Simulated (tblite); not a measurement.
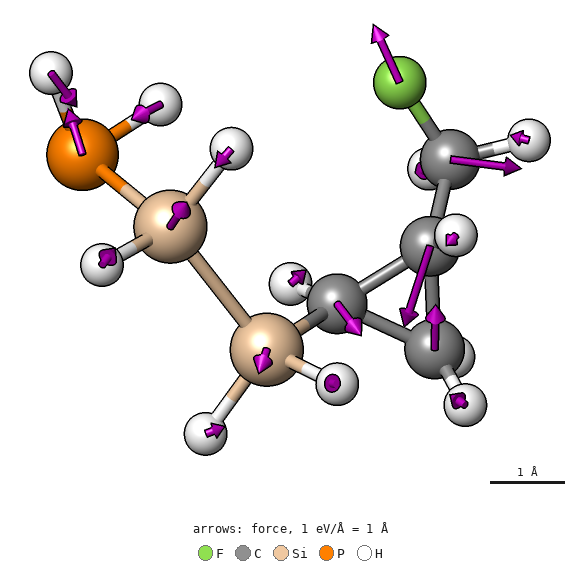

Starting geometry of C4H12FPSi2 with the computed forces as purple arrows. The picture is a ball-and-stick view, seen at a tilt.

Theory: GFN2-xTB geometry optimisation, gas phase in tblite. 

> What follows when this structure is relaxed?

It isn't relaxed: the largest force vector, on a C atom, is 1.24 eV/Å. The final displacements have little in common with the starting forces (cosine between the two patterns 0.11). The largest move after the best rigid fit is that of an H atom, 0.60 Å. Largest moves by element: H 0.60 Å, P 0.48 Å, C 0.21 Å, F 0.21 Å, Si 0.13 Å. Near-neighbour distances that change, for instance: H–P 1.420 → 1.381 Å, C–F 1.355 → 1.381 Å, C–C 1.517 → 1.495 Å, H–Si 1.493 → 1.471 Å. Bond angles that change, for instance: Si–Si–H 110.5° → 115.1°, P–Si–H 106.8° → 111.3°, C–C–H 118.8° → 114.5°. The energy falls by 3.91 kcal/mol in 120 geometry steps. Cost: 2.1 s on 1 thread of Intel(R) Xeon(R) Platinum 8375C CPU @ 2.90GHz, on a shared host.
